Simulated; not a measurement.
# Is the response still linear at 0.3 V/Å? F-CC-F chair under graphene, AA'

The dipole of a slab grows in proportion to a weak field along its normal. Does the weak-field slope carry to a strong field?

Set-up. Plane waves with PAW datasets (the program's set soft_2), PBE-D3(BJ); atoms held at their relaxed places, 18 Å of vacuum, dipole correction, cell area 5.51 Å², 24×24 k-points, smearing 0.02585 eV. Without field the slab has no gap over 0.05 eV.

```
  run  field (V/Å)  dipole (e·Å)
run 1        −0.05      −0.00900
run 2         0.00       0.00147
run 3         0.05       0.01222
run 4         0.10       0.02306
run 5         0.30             ?
```

**Question.** What value belongs in the row marked “?”, and how far can the other rows tell?

A least-squares line through the 4 rows shown has slope 0.213860 and intercept 0.001591; no row lies more than 0.00012 e·Å off it. A perfect conductor with that slope would be 180.95 × 0.21386 / 5.51 = 7.02 Å thick. At 0.30 it gives 0.213860 × 0.30 + 0.001591 = 0.06575 e·Å, beyond the rows fitted. Rounding and scatter of the rows alone allow about ±0.00044 e·Å there.

The run itself gives 0.06322 e·Å: a miss of −0.00253 e·Å. That is 3.9 % of the induced dipole, a departure from the straight line.

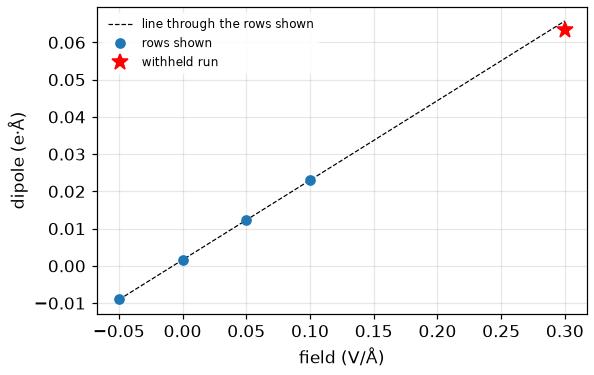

The fit and the withheld run.

**Limits.** Ions are held, so this is the electronic response. Of the series that stay linear within 1 %, this collection keeps about one in seven, and it keeps all that bend. With a small gap or none the response hangs on mesh and smearing, which were not varied here.

Measured cost of this study's runs, whether or not they are used above (C2F, 6 atoms), all on 4 threads of Arm Neoverse N1, shared host:

| run | level | k-mesh | cutoff | runs | wall time |
| --- | --- | --- | --- | --- | --- |
| cell relaxation | PBE-D3(BJ) | 18×18×1 | 420 eV | 1 | 80 s |
| SCF, bands and DOS | PBE-D3(BJ) | 24×24×1 | 420 eV | 2 | 36 to 37 s each |
| SCF and bands | PBE-D3(BJ) | 24×24×1 | 420 eV | 4 | 17 to 18 s each |
| relaxation of atoms | PBE-D3(BJ) | 18×18×1 | 420 eV | 2 | 18 to 19 s each |
| SCF | LDA | 12×12×1 | 420 eV | 2 | 4.5 s each |
| SCF | PBE | 12×12×1 | 420 eV | 2 | 4.6 s each |
| SCF | r2SCAN | 12×12×1 | 500 eV | 2 | 12 s each |
| SCF | HSE06 | 12×12×1 | 420 eV | 2 | 62 to 64 s each |

[Logs are printed without paths, hosts, clocks, repeated set-up lines and the standing remarks that a program may print on its own settings, such as how far it seeks lower states.]
